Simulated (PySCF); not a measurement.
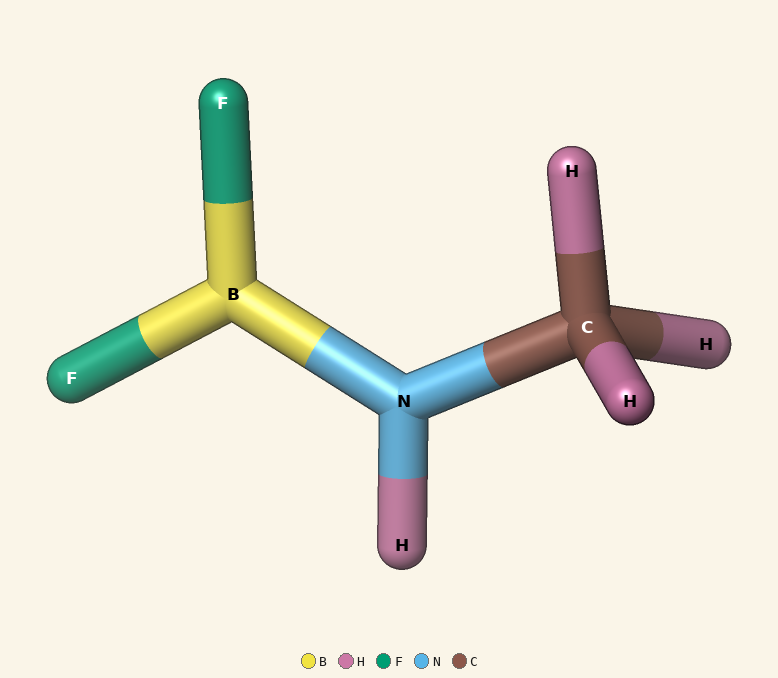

Computed geometry: PBE0-D4/def2-TZVP optimisation. No frequency run is at hand to confirm it as a minimum. Properties computed with RKS B3LYP-D4/def2-TZVPP, density fitting (PySCF 2.14.0).

**Give the dispersion correction at this level.**

−20.4 kJ/mol.

The B3LYP-D4/def2-TZVPP run behind this (9 atoms in its input) needed 11 s of wall time on 4 threads of Arm Neoverse V2. The host was shared with other jobs, which can slow a run.
